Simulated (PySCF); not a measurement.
# Run report: C4H7ClO, NMR shielding calculation

C4H7ClO, computed with GIAO PBE0/pcSseg-1 NMR shielding, non-relativistic, gas phase (PySCF 2.14.0).

The geometry comes from this level: GFN2-xTB, coordinate held. Figures and captions count atoms from 1; the log counts them from 0 in places.

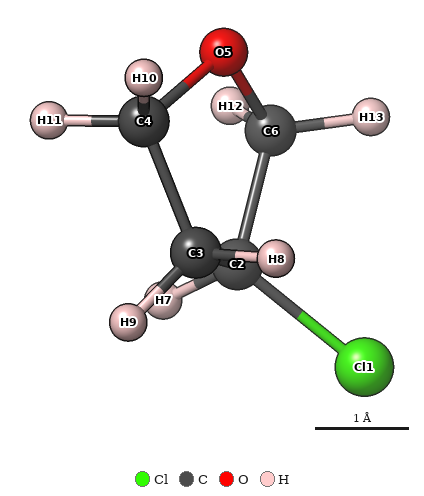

**Figure 1.** The input geometry (ball-and-stick view, seen at a tilt; atoms are numbered from 1 in the order of the input). Bond lengths as drawn: C–C 1.53 to 1.54 Å, C–Cl 1.78 Å, C–H 1.09 to 1.10 Å and C–O 1.41 Å.

## Input
```
{"job": {"kind": "nmr", "xc": "PBE0", "basis": "pcSseg-1", "every": 2, "pop": false}, "charge": 0, "multiplicity": 1}
Cl    -1.940844    -1.390315    -1.074477
C     -0.813562    -0.613793     0.059685
C      0.648381    -0.822154    -0.329893
C      1.280572     0.441840     0.249475
O      0.337417     1.469340     0.020720
C     -0.964749     0.918027     0.071268
H     -1.028400    -1.039561     1.041897
H      0.747022    -0.827892    -1.415806
H      1.069128    -1.737877     0.077017
H      2.210172     0.732065    -0.240225
H      1.461039     0.323907     1.328603
H     -1.481582     1.254657     0.978410
H     -1.518954     1.277430    -0.801057
```

The first line tells a small driver script what to run in PySCF; the rest is the geometry in Å.

Run on 1 CPU thread, shared host.

Command:
```bash
OMP_NUM_THREADS=1 python <driver script> task.json out
```

## What the program printed
```
coarse grid: 11400 points
cycle   1  E = -691.4760951501  dE =  7.871e-01  |g| = 5.534e-01  |ddm| = 3.144e+00
cycle   2  E = -691.4173121442  dE =  5.878e-02  |g| = 8.046e-01  |ddm| = 1.169e+00
cycle   3  E = -691.5350234410  dE = -1.177e-01  |g| = 7.119e-02  |ddm| = 7.473e-01
cycle   4  E = -691.5359385825  dE = -9.151e-04  |g| = 2.651e-02  |ddm| = 7.411e-02
cycle   5  E = -691.5360870184  dE = -1.484e-04  |g| = 5.956e-03  |ddm| = 2.483e-02
cycle   6  E = -691.5360944747  dE = -7.456e-06  |g| = 1.616e-03  |ddm| = 6.374e-03
final grid: 105392 points
cycle   7  E = -691.5824372723  dE = -2.577e-05  |g| = 1.177e-02  |ddm| = 2.394e-02
cycle   8  E = -691.5824071495  dE =  3.012e-05  |g| = 1.724e-02  |ddm| = 1.923e-02
cycle   9  E = -691.5824642960  dE = -5.715e-05  |g| = 1.228e-03  |ddm| = 1.219e-02
cycle  10  E = -691.5824645854  dE = -2.894e-07  |g| = 2.715e-04  |ddm| = 1.296e-03
cycle  11  E = -691.5824646005  dE = -1.508e-08  |g| = 5.192e-05  |ddm| = 2.556e-04
cycle  12  E = -691.5824646010  dE = -5.252e-10  |g| = 1.879e-05  |ddm| = 7.915e-05
```

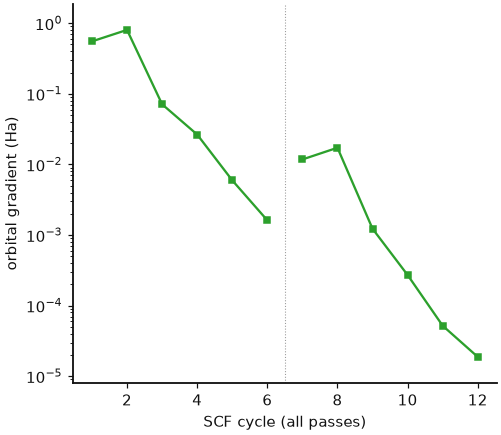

**Figure 2.** Convergence of the self-consistent field: orbital gradient against the SCF cycle. The dotted line marks the change from a coarse to the final integration grid. The first 6 cycles use a coarse grid, the final grid takes over at cycle 7, and the field converges after 12 cycles in all.

```
converged SCF energy = -691.5824646010

GIAO shielding tensors (ppm)
atom      isotropic    diamagn.    paramagn.     s11        s22        s33       span
  0 Cl     799.168    1146.064    -346.896    635.178    692.445   1069.881    434.703
  1 C      125.633     247.614    -121.982     92.490    129.944    154.465     61.974
  2 C      144.487     248.292    -103.805    115.917    147.579    169.966     54.049
  3 C      114.961     244.734    -129.773     70.978    108.281    165.623     94.645
  4 O      281.222     395.373    -114.151    189.422    273.026    381.217    191.794
  5 C      106.749     242.559    -135.810     65.794    100.348    154.105     88.311
  6 H       27.458      30.005      -2.547     22.890     26.799     32.685      9.795
  7 H       29.630      29.925      -0.295     25.000     29.414     34.476      9.477
  8 H       29.504      29.786      -0.282     25.970     27.288     35.254      9.284
  9 H       27.446      28.373      -0.927     23.120     25.820     33.399     10.278
 10 H       27.993      29.469      -1.475     22.868     26.634     34.478     11.610
 11 H       27.302      28.571      -1.269     22.828     27.140     31.936      9.108
 12 H       27.672      28.754      -1.082     22.851     28.202     31.963      9.112
```

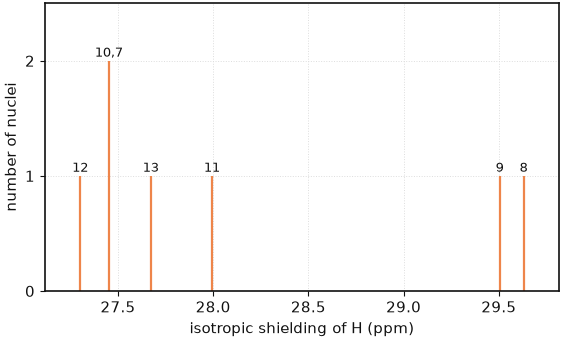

**Figure 3.** Isotropic shieldings of the hydrogen nuclei in this fixed geometry, labelled by atom number; shielding grows to the right, so chemical shift grows to the left. The least shielded is H12 (27.3 ppm), the most shielded H8 (29.6 ppm).

## Results in brief

```json
{"quantity": "outcome", "value": "converged"}
{"quantity": "total energy", "value": "−691.582465 hartree"}
{"quantity": "HOMO", "value": "−7.44 eV"}
{"quantity": "LUMO", "value": "0.56 eV"}
{"quantity": "dipole moment", "value": "1.84 D"}
{"quantity": "isotropic shielding, Cl", "value": "799.2 ppm"}
{"quantity": "isotropic shielding, C", "value": "106.7 to 144.5 ppm"}
{"quantity": "isotropic shielding, O", "value": "281.2 ppm"}
{"quantity": "isotropic shielding, H", "value": "27.3 to 29.6 ppm"}
{"quantity": "wall time", "value": "9.2 s"}
{"quantity": "peak memory", "value": "0.75 GiB"}
```

Hardware: one thread of Arm Neoverse V2. The machine was shared with other jobs.
